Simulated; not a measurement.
# C3H2: harmonic frequencies at the relaxed geometry, by script

At which frequencies does C3H2 vibrate? Aim: harmonic frequencies at the relaxed geometry, for C3H2, run from a script.

Program: an electronic-structure code, driven from Python. Level of theory: PBE/6-31G*. These are calculated values, not measurements.

### Step 1. The system

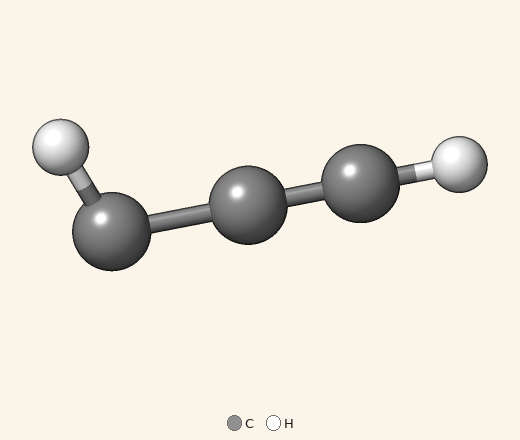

The structure that the script starts from, seen from a chosen angle (carbon grey, hydrogen white).

The script reads c3h2.xyz:

```xyz
5

C    -0.85990   -0.75220   -0.99050
C     0.12930   -0.11980   -0.11760
C     0.94440    0.40100    0.60150
H    -1.87390   -0.38740   -0.72640
H     1.66010    0.85840    1.23300
```

### Step 2. The code

File c3h2_freq.py:

```python
"""Harmonic frequencies of C3H2 at its relaxed geometry."""

import warnings

import dft as az
import numpy as np


def main() -> None:
    warnings.simplefilter("ignore", az.DeckWarning)

    molecule = az.Crystal.molecule_from_extxyz("c3h2.xyz")

    job = (
        molecule.calculation()
        .basis(gaussian="6-31G*")
        .functional("PBE")
        .spin("collinear", total=2)
    )
    symbols = [site.symbol for site in molecule.cartesian_sites]
    start = np.array([site.position_ang for site in molecule.cartesian_sites], dtype=float)
    r = job.relax(force_tolerance=0.003).run().report
    end = np.array(r["positions_ang"])

    print("bond        before    after (A)")
    for i, j in [(0, 1), (0, 3), (1, 2), (2, 4)]:
        d0, d1 = (np.linalg.norm(xyz[i] - xyz[j]) for xyz in (start, end))
        print(f"{symbols[i]}{i}-{symbols[j]}{j}".ljust(10), f"{d0:8.4f} {d1:8.4f}")

    # same settings at the minimum
    minimum = az.Crystal.molecule()
    for symbol, xyz in zip(symbols, end):
        minimum = minimum.atom(symbol, xyz.tolist())
    vibrating = minimum.calculation()
    vibrating = vibrating.basis(gaussian="6-31G*")
    vibrating = vibrating.functional("PBE")
    vibrating = vibrating.spin("collinear", total=2)
    vibrating = vibrating.phonons(temperatures=(100, 500, 100))
    vib = vibrating.run().report["vibrations"]
    sums = vib["harmonic_sums"]
    modes = [m["omega_inv_cm"] for m in sums["modes_at_gamma"] if m["rigid_motion"] == "no"]
    print("frequencies (1/cm):", " ".join(f"{w:.0f}" for w in modes))
    print("imaginary modes:", sum(w < 0 for w in modes), " zero-point energy:", round(sums["zero_point_energy_ev"], 4), "eV")
    print("T (K)   F_vib (eV)   S_vib (meV/K)   C_vib (meV/K)")
    for row in zip(sums["temperatures_k"], sums["vibrational_free_energy_ev"], vib["entropy_ev_per_k"], vib["heat_capacity_ev_per_k"]):
        print(f"{row[0]:6.1f} {row[1]:11.4f} {1000 * row[2]:13.4f} {1000 * row[3]:15.4f}")


if __name__ == "__main__":
    main()
```

### Step 3. What the engine is handed

The engine receives this input (first run):

```yaml
crystal:
  periodic: [false, false, false]
  atoms:
    - { symbol: C, position_ang: [-0.8599, -0.7522, -0.9905] }
    - { symbol: C, position_ang: [0.1293, -0.1198, -0.1176] }
    - { symbol: C, position_ang: [0.9444, 0.401, 0.6015] }
    - { symbol: H, position_ang: [-1.8739, -0.3874, -0.7264] }
    - { symbol: H, position_ang: [1.6601, 0.8584, 1.233] }
basis:
  gaussian:
    orbitals: "6-31G*"
hamiltonian:
  xc: pbe
magnetization:
  spin_polarized: true
  initial_magnetization: 2.0
relax:
  f_tol: 0.003
```

### Step 4. Launch

Launch:

```
$ python c3h2_freq.py
```

Log:

```text
bond        before    after (A)
C0-C1        1.4630   1.2852
C0-H3        1.1095   1.0767
C1-C2        1.2053   1.2852
C2-H4        1.0584   1.0767
frequencies (1/cm): 303 322 383 424 435 1262 1755 3368 3373
imaginary modes: 0  zero-point energy: 0.7207 eV
T (K)   F_vib (eV)   S_vib (meV/K)   C_vib (meV/K)
 100.0      0.7204        0.0156          0.0642
 200.0      0.7141        0.1204          0.2455
 300.0      0.6960        0.2400          0.3402
 400.0      0.6665        0.3461          0.3966
 500.0      0.6272        0.4392          0.4381
```

Wall time 21 s (1 thread of Intel Xeon 6975P-C (Granite Rapids), shared host); peak memory 0.18 GiB.

### Step 5. Inputs of later runs

The engine's inputs for the other runs:

Run 2, against run 1:

```diff
@@ -4,5 +4,5 @@
-    - { symbol: C, position_ang: [-0.8599, -0.7522, -0.9905] }
-    - { symbol: C, position_ang: [0.1293, -0.1198, -0.1176] }
-    - { symbol: C, position_ang: [0.9444, 0.401, 0.6015] }
-    - { symbol: H, position_ang: [-1.8739, -0.3874, -0.7264] }
-    - { symbol: H, position_ang: [1.6601, 0.8584, 1.233] }
+    - { symbol: C, position_ang: [-0.9482595380762769, -0.4091190599795041, -0.7708473098200783] }
+    - { symbol: C, position_ang: [0.029145707881770233, -0.03043256860918912, -0.027222354798375634] }
+    - { symbol: C, position_ang: [1.0822987906889676, 0.270109480364556, 0.6452812759152458] }
+    - { symbol: H, position_ang: [-1.9474768942980332, -0.7155671306812305, -1.029526757594008] }
+    - { symbol: H, position_ang: [1.7842919338035719, 0.8850092789053681, 1.1823151462972157] }
@@ -17,2 +17,5 @@
-relax:
-  f_tol: 0.003
+phonons:
+  temperatures:
+    t_min: 100.0
+    t_max: 500.0
+    t_step: 100.0
```

Lines on the test bed's own set-up are left out of the output.

### Step 6. The runs side by side

One row for each of the 2 runs:

```csv
run,kind of run,energy from run 1 (eV),<S²>,SCF cycles in all,CPU time (s)
1,relaxation,0.0000,2.04,127,9.5
2,phonons,0.0000,2.04,198,11
```

### Step 7. Path of the relaxation of run 1

The steps of the relaxation:

| step | E - E(step 1) (eV) | largest force component (eV/Å) |
| --- | --- | --- |
| 1 | 0.0000 | 4.6287 |
| 2 | -0.5182 | 2.3137 |
| 3 | -0.7919 | 1.2513 |
| 4 | -0.8287 | 0.4661 |
| 5 | -0.8416 | 0.0485 |
| 6 | -0.8379 | 0.3315 |
| 7 | -0.8424 | 0.0280 |
| 8 | -0.8433 | 0.0266 |
| 9 | -0.8458 | 0.1366 |
| 10 | -0.8426 | 0.3359 |
| 11 | -0.8468 | 0.1943 |
| 12 | -0.8474 | 0.0332 |
| 13 | -0.8475 | 0.0083 |
| 14 | -0.8475 | 0.0014 |

Step 1 is the start. Steps 6, 10 were tried and not accepted.

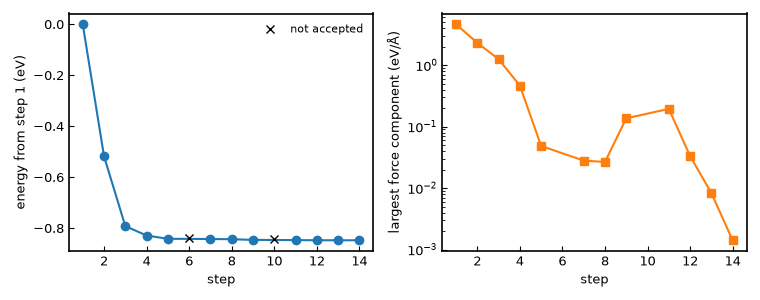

Energy and largest force along the relaxation.

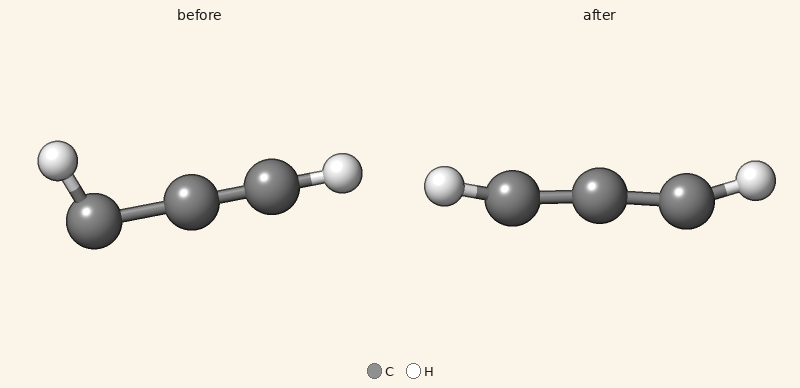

Before and after, at one scale.

Before: Bond lengths: C1–C2 1.463 Å, C2–C3 1.205 Å, C1–H4 1.110 Å, C3–H5 1.058 Å. Angles: C1–C2–C3 180.0°, C2–C1–H4 109.5°, C2–C3–H5 180.0°.

After: Bond lengths: C1–C2 1.285 Å, C2–C3 1.285 Å, C1–H4 1.077 Å, C3–H5 1.077 Å. Angles: C1–C2–C3 174.2°, C2–C1–H4 158.2°, C2–C3–H5 158.3°.

### Step 8. Vibrations

Frequencies (cm⁻¹; negative: imaginary): 303, 322, 383, 424, 435, 1262, 1755, 3368, 3373.

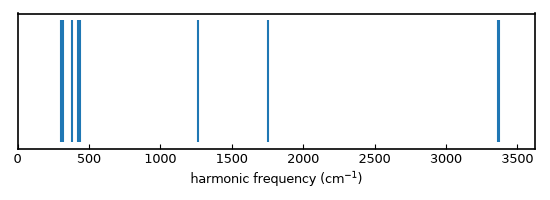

The harmonic frequencies as lines of equal height (no intensities).

### Step 9. Summary of results

```
                             quantity        value
                        runs compared            2
     moves of the relaxation of run 1           11
               energy gained in run 1     0.847 eV
last largest force component of run 1  0.0014 eV/Å
                    highest frequency    3373 cm⁻¹
                      imaginary modes            0
                    zero-point energy     0.721 eV
```

In words: Run 1: The relaxation took 11 moves; the largest shift is 0.453 Å, of atom 4 (H). All frequencies are real, so the geometry is a minimum. The values are harmonic; measured fundamentals also hold anharmonic shifts, mostly downward for stretches. What to keep in mind:
- The frequencies are harmonic and unscaled, in a modest basis. The result belongs to the one conformer reached from this start, and soft torsions count as harmonic oscillators.
- The species is open-shell (spin multiplicity 3).
